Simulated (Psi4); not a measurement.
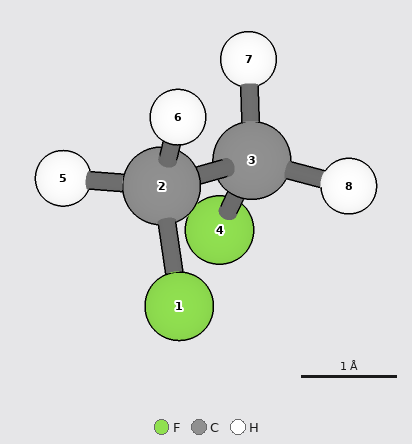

Figure 1. The structure as given in the input (ball-and-stick view, seen at a tilt; atoms are numbered from 1 in the order of the input). Bond lengths as drawn: C–C 1.50 Å, C–F 1.38 Å and C–H 1.09 to 1.10 Å.

# Energy and gradient calculation of C$_{2}$H$_{4}$F$_{2}$ (charge +1) (part 1 of 2)

The run: energy and gradient calculation of C$_{2}$H$_{4}$F$_{2}$, charge +1, multiplicity 2. Method and program: HSE06/def2-SVPD, UKS (Psi4 1.11).

The geometry is that of the parent species in another charge or spin state. The geometry comes from this level: PBE0-D4/def2-TZVP.

Input file (job.py)
```python
import psi4

psi4.set_memory('1600 MB')
psi4.set_num_threads(1)
psi4.core.set_output_file('output.dat', False)

with open('c2h4f2.xyz') as f:
    atoms = ''.join(f.readlines()[2:])
molecule = psi4.geometry('1 2\n' + atoms + 'symmetry c1\nno_reorient\nno_com')

psi4.set_options({
    'basis': 'def2-SVPD',
    'reference': 'uks',
    'puream': True,
    'e_convergence': 1e-09,
    'd_convergence': 1e-08,
    'scf_type': 'pk',
    'dft_radial_points': 99,
    'dft_spherical_points': 590,
    'maxiter': 100,
})

e_tot, wfn = psi4.gradient("HSE06", molecule=molecule, return_wfn=True)
psi4.oeprop(wfn, "QUADRUPOLE", "DIPOLE", "WIBERG_LOWDIN_INDICES")
print('gradient / Eh bohr^-1')
print(e_tot.np.round(6))
print(f'energy = {wfn.energy():.10f} Eh')
for k, v in sorted(psi4.core.scalar_variables().items()):
    print(f'{k:45s} {v:18.10f}')
```

File c2h4f2.xyz
```
8
C2H4F2
F     -1.312370     0.775570     0.874010
C     -0.115750     0.716060     0.193200
C      0.217900    -0.696080    -0.177380
F     -0.618130    -1.153280    -1.172850
H     -0.201180     1.337840    -0.702830
H      0.670250     1.117960     0.841860
H      1.248900    -0.742470    -0.544780
H      0.110390    -1.355610     0.688780
```

Machine: 1 thread of AMD EPYC (Zen 3), 32 GiB of memory available, shared host.

Run as:
```bash
python job.py
```

Output
```
gradient() will perform analytic gradient computation.

   => Loading Basis Set <=

    Name: DEF2-SVPD
    Role: ORBITAL
    Keyword: BASIS

         ---------------------------------------------------------
                                   SCF
                              UKS Reference
                        1 Threads,   1525 MiB Core
         ---------------------------------------------------------

  ==> Geometry <==

    Molecular point group: c1
    Full point group: C1

    Geometry (in Angstrom), charge = 1, multiplicity = 2:

       Center              X                  Y                   Z               Mass
    ------------   -----------------  -----------------  -----------------  -----------------
         F           -1.312370000000     0.775570000000     0.874010000000    18.998403162730
         C           -0.115750000000     0.716060000000     0.193200000000    12.000000000000
         C            0.217900000000    -0.696080000000    -0.177380000000    12.000000000000
         F           -0.618130000000    -1.153280000000    -1.172850000000    18.998403162730
         H           -0.201180000000     1.337840000000    -0.702830000000     1.007825032230
         H            0.670250000000     1.117960000000     0.841860000000     1.007825032230
         H            1.248900000000    -0.742470000000    -0.544780000000     1.007825032230
         H            0.110390000000    -1.355610000000     0.688780000000     1.007825032230

  Running in c1 symmetry.

  Rotational constants: A =      0.35935  B =      0.16734  C =      0.12663 [cm^-1]
  Rotational constants: A =  10773.07009  B =   5016.81769  C =   3796.37794 [MHz]
  Nuclear repulsion =  128.134632060919017

  Charge       = 1
  Multiplicity = 2
  Electrons    = 33
  Nalpha       = 17
  Nbeta        = 16

  ==> Algorithm <==

  SCF Algorithm Type is PK.
  DIIS enabled.
  MOM disabled.
  Fractional occupation disabled.
  Guess Type is SAD.
  Energy threshold   = 1.00e-09
  Density threshold  = 1.00e-08
  Integral threshold = 1.00e-12

  ==> Primary Basis <==

  Basis Set: DEF2-SVPD
    Blend: DEF2-SVPD
    Number of shells: 50
    Number of basis functions: 118
    Number of Cartesian functions: 126
    Spherical Harmonics?: true
    Max angular momentum: 2

  ==> DFT Potential <==

   => LibXC <=

    Version 7.1.2

   => Composite Functional: HSE06 <=

    HSE06 Hyb-GGA Exchange-Correlation Functional

    Deriv               =              1
    GGA                 =           TRUE
    Meta                =          FALSE

    Exchange Hybrid     =           TRUE
    MP2 Hybrid          =          FALSE

   => Exchange Functionals <=

    1.0000   short-range part of the PBE (default w=0 gives PBEh) [omega = 0.1100]
    -0.2500   short-range part of the PBE (default w=0 gives PBEh) [omega = 0.1100]

   => Exact (HF) Exchange <=

    -0.2500            HF,LR [omega = 0.1100]
    0.2500               HF

   => Correlation Functionals <=

    1.0000   Perdew, Burke & Ernzerhof

   => LibXC Density Thresholds  <==

    XC_HYB_GGA_XC_HSE06:  1.00E-15

   => Molecular Quadrature <=

    Radial Scheme          =       TREUTLER
    Pruning Scheme         =           NONE
    Nuclear Scheme         =       TREUTLER

    Blocking Scheme        =         OCTREE
    BS radius alpha        =              1
    Pruning alpha          =              1
    Radial Points          =             99
    Spherical Points       =            590
    Total Points           =         446116
    Total Blocks           =           3179
    Max Points             =            256
    Max Functions          =            117
    Weights Tolerance      =       1.00E-15

  ==> Integral Setup <==

  Using in-core PK algorithm.
   Calculation information:
      Number of atoms:                   8
      Number of AO shells:              50
      Number of primitives:             82
      Number of atomic orbitals:       126
      Number of basis functions:       118

      Integral cutoff                 1.00e-12
      Number of threads:                 1

  Performing in-core PK
  Using 73952193 doubles for integral storage.
  We computed 798428 shell quartets total.
  Whereas there are 813450 unique shell quartets.

  Computing range-separated integrals for PK
  We computed 798428 wK shell quartets total.
  Whereas there are 813450 wK unique shell quartets.

  ==> DiskJK: Disk-Based J/K Matrices <==

    J tasked:                  Yes
    K tasked:                  Yes
    wK tasked:                 Yes
    Omega:               1.100E-01
    Memory [MiB]:             1029
    Schwarz Cutoff:          1E-12

  Cached 7.7% of DFT collocation blocks in 0.104 [GiB].

  Minimum eigenvalue in the overlap matrix is 2.9931394526E-04.
  Reciprocal condition number of the overlap matrix is 3.0412187633E-05.
    Using symmetric orthogonalization.

  ==> Pre-Iterations <==

  SCF Guess: Superposition of Atomic Densities via on-the-fly atomic UHF (no occupation information).

   -------------------------
    Irrep   Nso     Nmo
   -------------------------
     A        118     118
   -------------------------
    Total     118     118
   -------------------------

  ==> Iterations <==

                        Total Energy        Delta E     RMS |[F,P]|

   @UKS iter SAD:  -277.45899141427515   -2.77459e+02   0.00000e+00
   @UKS iter   1:  -277.33663830846632    1.22353e-01   2.68431e-03 ADIIS/DIIS
   @UKS iter   2:  -277.29976045703177    3.68779e-02   3.74370e-03 ADIIS/DIIS
   @UKS iter   3:  -277.38265046145551   -8.28900e-02   1.10436e-03 ADIIS/DIIS
   @UKS iter   4:  -277.38828559979061   -5.63514e-03   2.32718e-04 ADIIS/DIIS
   @UKS iter   5:  -277.38880890736954   -5.23308e-04   6.70406e-05 DIIS
   @UKS iter   6:  -277.38906911107631   -2.60204e-04   4.81248e-05 DIIS
   @UKS iter   7:  -277.38937028839212   -3.01177e-04   3.81353e-05 DIIS
   @UKS iter   8:  -277.38950877438714   -1.38486e-04   4.77875e-05 DIIS
   @UKS iter   9:  -277.38962163463100   -1.12860e-04   1.74461e-05 DIIS
   @UKS iter  10:  -277.38965208526503   -3.04506e-05   5.49665e-06 DIIS
   @UKS iter  11:  -277.38965696107499   -4.87581e-06   2.78314e-06 DIIS
   @UKS iter  12:  -277.38965703034415   -6.92692e-08   3.34592e-07 DIIS
   @UKS iter  13:  -277.38965703153031   -1.18615e-09   1.70598e-07 DIIS
   @UKS iter  14:  -277.38965703178059   -2.50282e-10   8.02535e-08 DIIS
   @UKS iter  15:  -277.38965703186904   -8.84484e-11   2.60573e-08 DIIS
   @UKS iter  16:  -277.38965703059637    1.27267e-09   6.70885e-09 DIIS
   @UKS iter  17:  -277.38965703056573    3.06386e-11   2.93848e-09 DIIS
  Energy and wave function converged.

  ==> Post-Iterations <==

   Electrons on quadrature grid:
      Nalpha   =   17.0000004531 ; deviation = 4.531e-07
      Nbeta    =   16.0000004792 ; deviation = 4.792e-07
      Ntotal   =   33.0000009324 ; deviation = 9.324e-07

   @Spin Contamination Metric:   3.391615880E-03
   @S^2 Expected:                7.500000000E-01
   @S^2 Observed:                7.533916159E-01
   @S   Expected:                5.000000000E-01
   @S   Observed:                5.000000000E-01

    Orbital Energies [Eh]
    ---------------------

    Alpha Occupied:

       1A    -25.089448     2A    -25.089409     3A    -10.613217
       4A    -10.613015     5A     -1.520809     6A     -1.509082
       7A     -1.085631     8A     -0.933099     9A     -0.829937
      10A     -0.825540    11A     -0.819294    12A     -0.768456
      13A     -0.763967    14A     -0.728218    15A     -0.659292
      16A     -0.648370    17A     -0.639464

    Alpha Virtual:

      18A     -0.202648    19A     -0.176081    20A     -0.174272
      21A     -0.134260    22A     -0.118970    23A     -0.115840
      24A     -0.096493    25A     -0.057320    26A     -0.054439
      27A     -0.028121    28A     -0.019815    29A     -0.008889
      30A      0.023484    31A      0.026103    32A      0.040580
      33A      0.045224    34A      0.057327    35A      0.078572
      36A      0.095012    37A      0.113899    38A      0.117703
      39A      0.137187    40A      0.144801    41A      0.147276
      42A      0.161154    43A      0.168306    44A      0.182060
      45A      0.208800    46A      0.229943    47A      0.248290
      48A      0.270098    49A      0.272023    50A      0.286223
      51A      0.293487    52A      0.316835    53A      0.317765
      54A      0.333045    55A      0.351701    56A      0.353263
      57A      0.463396    58A      0.490204    59A      0.507551
      60A      0.528529    61A      0.538507    62A      0.549547
      63A      0.556848    64A      0.576468    65A      0.613931
      66A      0.626235    67A      0.652238    68A      0.672797
      69A      0.686342    70A      0.731035    71A      0.759019
      72A      0.769266    73A      0.774619    74A      0.789174
      75A      0.870702    76A      0.960579    77A      0.995498
      78A      1.005151    79A      1.261642    80A      1.280708
      81A      1.281121    82A      1.346003    83A      1.400069
      84A      1.405772    85A      1.537578    86A      1.546066
      87A      1.574352    88A      1.602092    89A      1.646382
      90A      1.671091    91A      1.683227    92A      1.695953
      93A      1.748491    94A      1.761395    95A      1.804049
      96A      1.904162    97A      1.987956    98A      2.068201
      99A      2.127028   100A      2.148452   101A      2.193051
     102A      2.204626   103A      2.253257   104A      2.317131
     105A      2.581403   106A      2.663721   107A      2.726947
     108A      2.818566   109A      3.082170   110A      3.090556
     111A      3.106158   112A      3.121917   113A      3.170523
     114A      3.194716   115A      3.215573   116A      3.233752
     117A      3.583292   118A      3.626428

    Beta Occupied:

       1A    -25.079446     2A    -25.079411     3A    -10.609232
       4A    -10.609103     5A     -1.498839     6A     -1.486721
       7A     -1.058988     8A     -0.917852     9A     -0.815875
      10A     -0.813269    11A     -0.782753    12A     -0.754767
      13A     -0.747145    14A     -0.661079    15A     -0.638477
      16A     -0.630845

    Beta Virtual:

      17A     -0.558689    18A     -0.195396    19A     -0.169975
      20A     -0.168907    21A     -0.130615    22A     -0.115027
      23A     -0.112753    24A     -0.088132    25A     -0.052985
      26A     -0.051859    27A     -0.021653    28A     -0.017224
      29A     -0.002366    30A      0.027457    31A      0.029366
      32A      0.044164    33A      0.046943    34A      0.063483
      35A      0.079659    36A      0.099815    37A      0.116429
      38A      0.121703    39A      0.140533    40A      0.147526
      41A      0.152488    42A      0.164045    43A      0.171104
      44A      0.184784    45A      0.211130    46A      0.232695
      47A      0.250326    48A      0.273575    49A      0.273616
      50A      0.289748    51A      0.295255    52A      0.319343
      53A      0.322960    54A      0.334547    55A      0.355298
      56A      0.356693    57A      0.466409    58A      0.495573
      59A      0.511440    60A      0.530303    61A      0.543150
      62A      0.555022    63A      0.562586    64A      0.581134
      65A      0.618079    66A      0.630988    67A      0.661762
      68A      0.679476    69A      0.691024    70A      0.735070
      71A      0.762816    72A      0.773259    73A      0.784374
      74A      0.792925    75A      0.876034    76A      0.966089
      77A      0.999682    78A      1.010180    79A      1.271407
      80A      1.287566    81A      1.290726    82A      1.361475
      83A      1.404986    84A      1.411098    85A      1.545035
      86A      1.553414    87A      1.588717    88A      1.616238
      89A      1.663561    90A      1.680143    91A      1.689835
      92A      1.705668    93A      1.754819    94A      1.768125
      95A      1.812805    96A      1.909051    97A      1.999392
      98A      2.074204    99A      2.135563   100A      2.154130
     101A      2.200822   102A      2.213537   103A      2.262354
     104A      2.334053   105A      2.589413   106A      2.676258
     107A      2.734899   108A      2.825847   109A      3.105624
     110A      3.114804   111A      3.127916   112A      3.145823
     113A      3.186908   114A      3.206260   115A      3.223214
     116A      3.254621   117A      3.593912   118A      3.636335

    Final Occupation by Irrep:
              A
    DOCC [    16 ]
    SOCC [     1 ]
    NA   [    17 ]
    NB   [    16 ]

  @UKS Final Energy:  -277.38965703056573

   => Energetics <=

    Nuclear Repulsion Energy =            128.1346320609190172
    One-Electron Energy =                -627.5998986809340749
    Two-Electron Energy =                 247.2683459979501492
    DFT Exchange-Correlation Energy =     -25.1927364085007817
    Empirical Dispersion Energy =           0.0000000000000000
    VV10 Nonlocal Energy =                  0.0000000000000000
    Total Energy =                       -277.3896570305657292

  UHF NO Occupations:
  HONO-2 :   15  A 1.9995347
  HONO-1 :   16  A 1.9991401
  HONO-0 :   17  A 1.0000000
  LUNO+0 :   18  A 0.0008599
  LUNO+1 :   19  A 0.0004653
  LUNO+2 :   20  A 0.0001118
  LUNO+3 :   21  A 0.0001013

Computation Completed
```

The Psi4 run behind this (8 atoms in its input) needed 2 min of wall time on one thread of AMD EPYC 7R43 (Zen 3). The machine was shared with other jobs, which can slow a run.
